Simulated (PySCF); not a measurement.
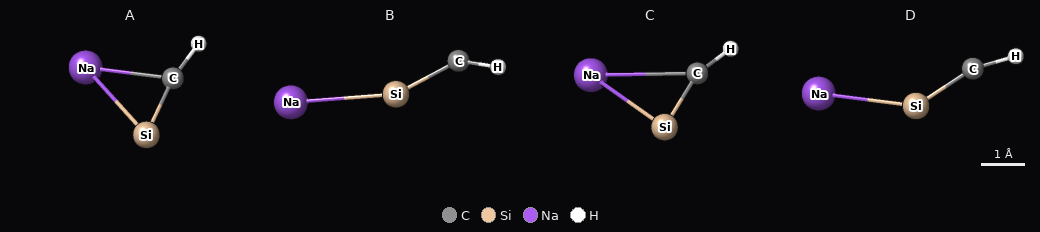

4 geometries from one relaxation of CHNaSi, in shuffled order. Style: ball-and-stick. Shown at a tilt.

Computed with RKS PBE0-D4/def2-TZVP, density fitting (PySCF). 

> Order the frames from highest to lowest energy.

B, D, C, A. They are steps 0, 7, 12, 21, at +1.153 eV, +0.818 eV, +0.291 eV relative to the last. The Na atom moves most after the best rigid fit: 1.55 Å. Largest moves by element: Na 1.55 Å, H 1.37 Å, Si 1.30 Å, C 0.74 Å. Some distances before and after: H–Na 5.245 → 2.858 Å, C–Na 4.249 → 2.374 Å, Na–Si 2.689 → 2.836 Å, C–Si 1.691 → 1.649 Å. New bonds form, among them: C–Na (4.25 → 2.37 Å). Bond angles that change, for instance: C–Si–Na 151.1° → 56.8°, Si–C–H 137.5° → 167.0°. After 21 geometry steps the energy has fallen by 1.153 eV.

Cost: the PBE0-D4/def2-TZVP relaxation behind this (4 atoms in its input) needed 2.7 min (wall time) on 2 threads of Arm Neoverse V1. The host was shared with other jobs, which can slow a run.
